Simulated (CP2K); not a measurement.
# Core excitations of silylbenzene at the C K edge

Silylbenzene (C₆H₈Si) as a free molecule: its C 1s excitations, computed by linear-response time-dependent DFT in CP2K (PBE with 45 % exact exchange, aug-pc-1 basis) at a relaxed geometry; the core level is corrected by the GW2X method. Each line is drawn as a Gaussian of 0.5 eV full width. Dashed lines mark the ionisation thresholds.

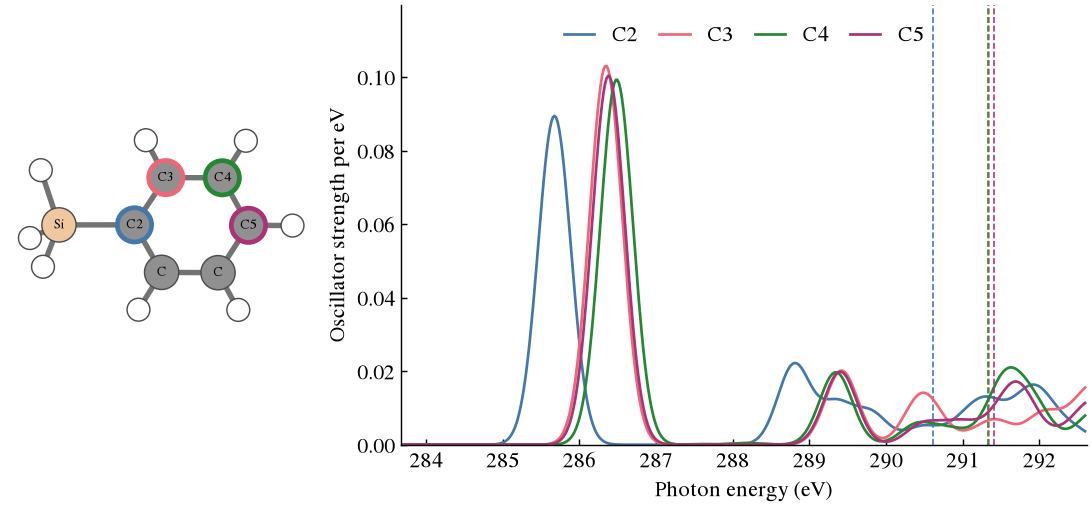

The first maxima lie at 285.7 eV for C2 (bonded to two C and Si), 286.3 eV for C3 (bonded to two C and H), 286.4 eV for C5 (bonded to two C and H) and 286.5 eV for C4 (bonded to two C and H). The levels of C4, C3 and C5 are the deepest, with ionisation energies near 291.4 eV, against 290.6 eV for C2. C3 and C4 stand for several atoms each with the same bonds; the curves are for one atom. C 1s lines computed in this way lie anywhere from about right to 2.5 eV too high, depending on the molecule; vibrations are left out. Past the threshold the finite basis replaces the continuum by separate lines, which shouldn't be read one by one.

The run (CP2K, core-level spectrum, PBEh(45%), all-electron, C6H8Si, 15 atoms, basis aug-pc-1) took 63 s on 2 threads of Arm Neoverse V1, shared host.
